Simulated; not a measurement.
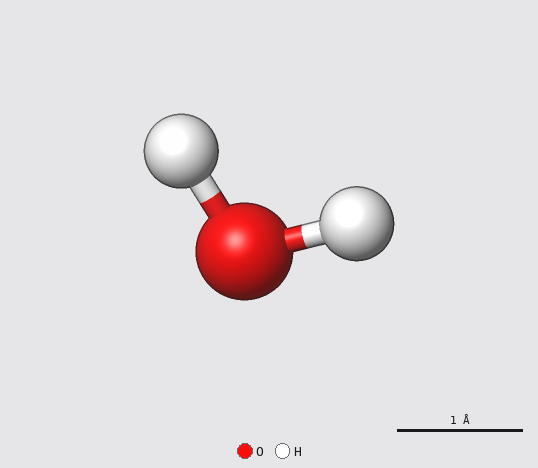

The picture shows a molecular structure as a ball-and-stick model. Every bond is drawn as one stick, whatever its order.

> What is the molecular formula?

H2O, 3 atoms: 2 hydrogen and 1 oxygen.

> What is the point group of this geometry?

C2v.

> Count the bonded pairs by element.

2 O–H. Sticks follow a distance rule.

More results for the same structure follow; atom numbers are the same in all pictures, views and colours differ. The computed structure is the end point of a PBE0-D4/def2-TZVP optimisation.

### Electronic properties

Method: RKS PBE0-D4/def2-TZVPP.

What does the calculation give?

- HOMO energy (Kohn–Sham orbital): −8.90 eV
- LUMO energy (Kohn–Sham orbital): 0.85 eV
- HOMO–LUMO gap: 9.75 eV

### Vibrations

Harmonic vibrations computed with RKS PBE0-D4/def2-TZVP at a stationary point of the same level.

> How many vibrational modes are there, and where do they lie?

3 modes: 1623, 3851, 3959 cm⁻¹.

### Charges

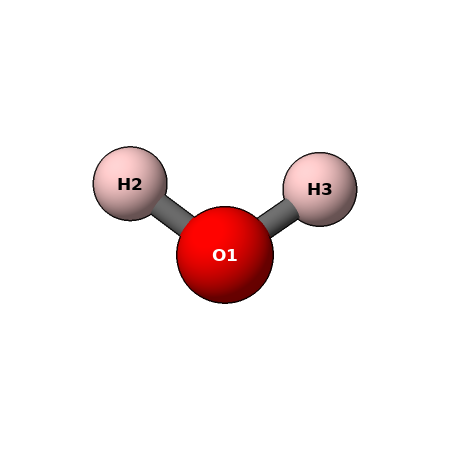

The questions are on Mulliken charges. Properties computed with RKS PBE0-D4/def2-TZVP.

Give the Mulliken charges atom by atom.

```
atom  value (e)
  O1      −0.65
  H2       0.32
  H3       0.32
```

Mulliken values depend strongly on the basis set and can even reverse the polarity of a bond.

Wall times with 3 atoms in the input: PBE0-D4/def2-TZVPP, 0.1 s; PBE0-D4/def2-TZVP relaxation, 0.45 s; PBE0-D4/def2-TZVP vibrational analysis, 0.75 s. They ran on 8 threads of Arm Neoverse V1. Launch command: `dft run in.yaml --threads 8 --pin off --events-out ev --progress --plain --max-ram 19148MiB`. Each time covers all that its run computed. The hosts were shared, so the times are rough. The program was a development build.
